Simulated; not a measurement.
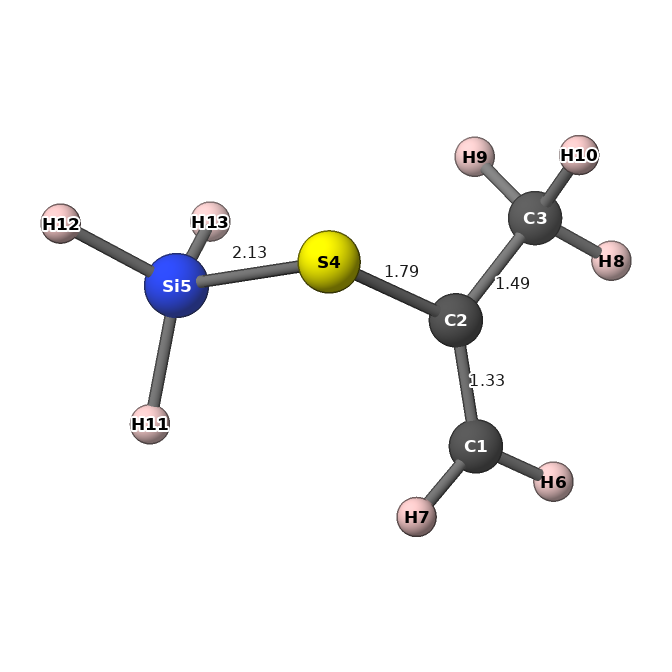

Bond lengths are marked in Å; every bond is drawn as one stick. Computed geometry: PBE0-D4/def2-TZVP optimisation. No frequency run is at hand to confirm it as a minimum.

Assign a bond order to each marked bond.

Answer. C1–C2 double; C2–C3 single; C2–S4 single; S4–Si5 single.

Write the SMILES.

Answer. C=C(C)S[SiH3]

The PBE0-D4/def2-TZVP relaxation behind this (13 atoms in its input) took 1.7 min (wall time) on 4 threads of Arm Neoverse V1. The host was shared with other jobs. The program was a development build.
